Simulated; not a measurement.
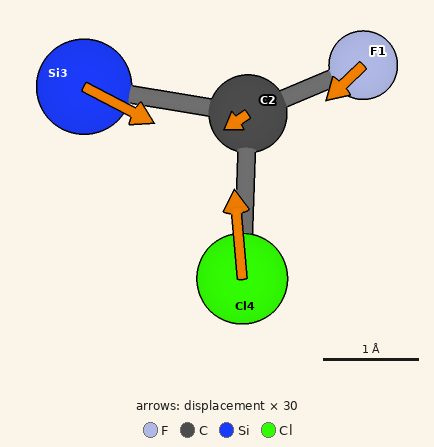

This is a relaxation of SiCClF. The starting structure is drawn; orange arrows show the displacements, magnified 30 times. The two geometries are superimposed by the best rigid fit.

The picture is a ball-and-stick view, seen at a tilt.



Method: RKS PBE0-D4/def2-TZVP. Set-up: force threshold 0.005 eV/Å; at most 200 steps.

> What did the optimiser do to the structure, and how much energy did it gain?

Over 5 geometry steps the energy falls by 3.38 kJ/mol. Largest force component: 0.9 eV/Å at the start, 0.0032 eV/Å at the end. The atom that moves furthest after the best rigid fit is Cl4 (0.033 Å). By element the largest moves are Cl 0.033 Å, Si 0.029 Å, F 0.019 Å, C 0.011 Å. Some distances before and after: C2–Cl4 1.820 → 1.780 Å, C2–Si3 1.763 → 1.728 Å, F1–C2 1.318 → 1.311 Å.

Run time: the PBE0-D4/def2-TZVP run behind this (4 atoms in its input) took 8 s (wall time) on 2 threads of Intel Xeon 6975P-C. The host was shared, so the time is rough. The program was a development build.
